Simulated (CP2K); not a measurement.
# MNDOD run of CH3AlF (SMILES [CH3][Al][F])

What is the energy difference between two shapes of CH3AlF at MNDOD? 

Program for the calculation: CP2K 2026.2.

3 further runs of the same task are left out: 3 set aside as unsound or not needed.

### Step 1. The system as given

The species is CH3AlF (6 atoms), meant as a doublet with charge 0. As SMILES, `[CH3][Al][F]`. The shape comes from GFN2-xTB, which is rough for such elements, and wasn't checked as a minimum.

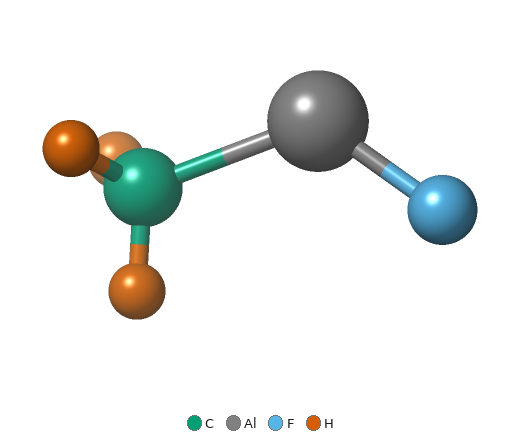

Viewed from a chosen angle; carbon teal, aluminium grey, fluorine blue, hydrogen orange.

### Step 2. Energy and gradient at MNDOD

run.inp

```
&GLOBAL
 PROJECT run
 RUN_TYPE ENERGY_FORCE
 PRINT_LEVEL MEDIUM
&END GLOBAL

&FORCE_EVAL
 METHOD Quickstep
 &DFT
  CHARGE 0
  MULTIPLICITY 2
  UKS T
  &QS
   METHOD MNDOD
   EPS_DEFAULT 1.0E-10
   &SE
    &COULOMB
     CUTOFF [angstrom] 50
     RC_RANGE [angstrom] 0
    &END COULOMB
    &EXCHANGE
     CUTOFF [angstrom] 50
     RC_RANGE [angstrom] 0
    &END EXCHANGE
   &END SE
  &END QS
  &POISSON
   PERIODIC NONE
   POISSON_SOLVER ANALYTIC
  &END POISSON
  &SCF
   SCF_GUESS ATOMIC
   EPS_SCF 1.0E-06
   MAX_SCF 40
   &OT ON
    MINIMIZER DIIS
    PRECONDITIONER FULL_ALL
   &END OT
   &OUTER_SCF
    EPS_SCF 1.0E-06
    MAX_SCF 10
   &END OUTER_SCF
  &END SCF
  &PRINT
   &MOMENTS
    PERIODIC F
    REFERENCE COM
    MAX_MOMENT 1
   &END MOMENTS
   &MO_CUBES
    NLUMO 3
    NHOMO -1
    WRITE_CUBE F
   &END MO_CUBES
   &HIRSHFELD OFF
   &END HIRSHFELD
  &END PRINT
 &END DFT
 &SUBSYS
  &CELL
   ABC [angstrom] 10.8 11.3 10.5
   PERIODIC NONE
  &END CELL
  &COORD
   C     -0.447400     0.431510    -0.260850
   Al     1.304090    -0.516000     0.115470
   F      1.508120    -1.788730     1.169650
   H     -0.372990     1.495600    -0.022560
   H     -1.279610     0.021500     0.316950
   H     -0.712200     0.356120    -1.318660
  &END COORD
  &TOPOLOGY
   &CENTER_COORDINATES
   &END CENTER_COORDINATES
  &END TOPOLOGY
 &END SUBSYS
 &PRINT
  &FORCES ON
  &END FORCES
 &END PRINT
&END FORCE_EVAL
```

Started as:

```sh
$ OMP_NUM_THREADS=1 cp2k.psmp -i run.inp -o run.out
```

The log of the run:

```text
CP2K| version string:                                       CP2K version 2026.2
[...]
 GLOBAL| Method name                                                        CP2K
[...]
 GLOBAL| Run type                                                   ENERGY_FORCE
[...]
                             - Atoms:                                          6
[...]
                             - Spherical basis functions:                     20
[...]
 Number of electrons:                                                          9
[...]
     1 OT DIIS     0.15E+00    0.0     0.18457895       -22.3968540967 -2.24E+01
[...]
     5 OT DIIS     0.15E+00    0.0     0.00000044       -25.7481587478 -3.87E-10
  *** SCF run converged in     5 steps ***
  Core-core repulsion energy [eV]:                            615.02459833954265
  Core Hamiltonian energy [eV]:                             -1156.43663944435229
  Two-electron integral energy [eV]:                         -318.46198036411687
  Electronic energy [eV]:                                   -1315.66762962641064
  Total energy [eV]:                                         -700.64303128686822
  Atomic reference energy [eV]:                               696.81769008362028
  Heat of formation [kcal/mol]:                               -88.21447078004931
[...]
 SE_DIPOLE| Moment [Debye]         -0.22184901      -0.74174791       0.70097975
 SE_DIPOLE| Derivative [a.u.]       0.00000000       0.00000000       0.00000000
 *** WARNING in qs_scf_post_se.F:140 :: Printing of MO cube files not ***
 *** implemented for Semi-Empirical method.                           ***
 ENERGY| Total FORCE_EVAL ( QS ) energy [hartree]            -25.748158747892028
 FORCES| Atomic forces [hartree/bohr]
 FORCES|   Atom     x               y               z               |f|
 FORCES|      1  3.55113423E-02 -1.97880867E-02  8.07688628E-03   4.14470735E-02
 FORCES|      2 -3.30190373E-02  5.21418633E-02 -3.69220919E-02   7.19185066E-02
 FORCES|      3  5.34591808E-03 -3.70294046E-02  3.08227791E-02   4.84747290E-02
 FORCES|      4  4.41919803E-03  1.70679349E-02  5.16136078E-03   1.83707201E-02
 FORCES|      5 -1.06970795E-02 -9.08875055E-03  1.08133220E-02   1.77189398E-02
 FORCES|      6 -1.56034167E-03 -3.30355640E-03 -1.79522563E-02   1.83202527E-02
 FORCES| Sum    -1.17961196E-16  0.00000000E+00 -6.93889390E-18
 FORCES| Total atomic force                                       1.18165105E-16
[...]
```

Wall time 2.2 s (1 thread of AMD EPYC 7R43 (Zen 3), shared host); peak memory 0.18 GiB.

### Step 3. The distorted shape, same level

job.inp

```
&GLOBAL
  PROJECT_NAME job
  RUN_TYPE ENERGY_FORCE
  PRINT_LEVEL MEDIUM
&END GLOBAL

&FORCE_EVAL
  METHOD Quickstep
  &DFT
    MULTIPLICITY 2
    UNRESTRICTED_KOHN_SHAM T
    &QS
      METHOD MNDOD
      EPS_DEFAULT 1.0E-10
      &SE
        &COULOMB
          CUTOFF [angstrom] 50
          RC_RANGE [angstrom] 0
        &END COULOMB
        &EXCHANGE
          CUTOFF [angstrom] 50
          RC_RANGE [angstrom] 0
        &END EXCHANGE
      &END SE
    &END QS
    &POISSON
      PERIODIC NONE
      POISSON_SOLVER ANALYTIC
    &END POISSON
    ! SCF settings
    &SCF
      SCF_GUESS ATOMIC
      EPS_SCF 1.0E-06
      MAX_SCF 40
      &OT
        MINIMIZER DIIS
        PRECONDITIONER FULL_ALL
      &END OT
      &OUTER_SCF
        EPS_SCF 1.0E-06
        MAX_SCF 10
      &END OUTER_SCF
    &END SCF
    ! extra output
    &PRINT
      &MOMENTS
        PERIODIC F
        REFERENCE COM
        MAX_MOMENT 1
      &END MOMENTS
      &MO_CUBES
        NLUMO 3
        NHOMO -1
        WRITE_CUBE F
      &END MO_CUBES
      &HIRSHFELD OFF
      &END HIRSHFELD
    &END PRINT
  &END DFT
  ! structure
  &SUBSYS
    &CELL
      ABC 10.7 11.3 10.4
      PERIODIC NONE
    &END CELL
    &COORD
      C     -0.539453     0.404036    -0.331279
      Al     1.146221    -0.554631     0.173346
      F      1.540605    -1.819339     1.178994
      H     -0.350870     1.496065    -0.047341
      H     -1.197508     0.175535     0.411288
      H     -0.814180     0.364067    -1.269988
    &END COORD
    &TOPOLOGY
      &CENTER_COORDINATES
      &END CENTER_COORDINATES
    &END TOPOLOGY
  &END SUBSYS
  &PRINT
    &FORCES ON
    &END FORCES
  &END PRINT
&END FORCE_EVAL
```

Started as:

```sh
$ OMP_NUM_THREADS=1 cp2k.psmp -i job.inp > job.out 2>&1
```

The log of the run:

```text
CP2K| version string:                                       CP2K version 2026.2
[...]
 GLOBAL| Method name                                                        CP2K
[...]
 GLOBAL| Run type                                                   ENERGY_FORCE
[...]
                             - Atoms:                                          6
[...]
                             - Spherical basis functions:                     20
[...]
 Number of electrons:                                                          9
[...]
     1 OT DIIS     0.15E+00    0.0     0.18589774       -22.2545448087 -2.23E+01
[...]
     6 OT DIIS     0.15E+00    0.0     0.00000053       -25.7208006369 -4.67E-10
  *** SCF run converged in     6 steps ***
  Core-core repulsion energy [eV]:                            617.95094782191836
  Core Hamiltonian energy [eV]:                             -1158.18342343609038
  Two-electron integral energy [eV]:                         -319.33220722636287
  Electronic energy [eV]:                                   -1317.84952704927173
  Total energy [eV]:                                         -699.89857922735337
  Atomic reference energy [eV]:                               696.81769008362028
  Heat of formation [kcal/mol]:                               -71.04699709287679
[...]
 SE_DIPOLE| Moment [Debye]          0.43012053      -0.60337125       0.44307877
 SE_DIPOLE| Derivative [a.u.]       0.00000000       0.00000000       0.00000000
 *** WARNING in qs_scf_post_se.F:140 :: Printing of MO cube files not ***
 *** implemented for Semi-Empirical method.                           ***
 ENERGY| Total FORCE_EVAL ( QS ) energy [hartree]            -25.720800636907317
 FORCES| Atomic forces [hartree/bohr]
 FORCES|   Atom     x               y               z               |f|
 FORCES|      1  1.14091656E-01  3.37833966E-02  8.65749963E-02   1.47151126E-01
 FORCES|      2 -1.76781950E-02  5.01091588E-02 -4.46488617E-02   6.94043747E-02
 FORCES|      3  5.30600039E-03 -3.74671870E-02  3.10127973E-02   4.89258350E-02
 FORCES|      4  6.95194321E-03 -2.58233950E-03 -1.03506000E-02   1.27331423E-02
 FORCES|      5 -7.03210255E-02 -3.19597586E-02  5.12351840E-02   9.26904357E-02
 FORCES|      6 -3.83503788E-02 -1.18832703E-02 -1.13823516E-01   1.20696961E-01
 FORCES| Sum    -9.71445147E-17  1.24900090E-16  5.55111512E-17
 FORCES| Total atomic force                                       1.67685948E-16
[...]
```

Run time: 2.4 s. Hardware: 1 thread of AMD EPYC 7R43 (Zen 3), shared host; peak memory 0.18 GiB.

### Step 4. Results

At MNDOD:

| quantity | value |
| --- | --- |
| first shape: total energy | -25.74816 Eh |
| first shape: dipole moment | 1.04 D |
| first shape: heat of formation at this unrelaxed shape | -88.2 kcal/mol |
| first shape: largest force on an atom | 3.698 eV/Å |
| distorted shape: total energy | -25.72080 Eh |
| distorted shape: dipole moment | 0.86 D |
| distorted shape: heat of formation at this unrelaxed shape | -71.0 kcal/mol |
| distorted shape: largest force on an atom | 7.567 eV/Å |
| energy change with the atoms displaced | 0.744 eV |

In words: With the atoms displaced the energy rises by 0.74 eV (71.8 kJ/mol). The first shape isn't relaxed at this level, so the change isn't measured from a minimum. The largest force (first shape) is 3.70 eV/Å: the shape isn't a stationary point for this species at this level.
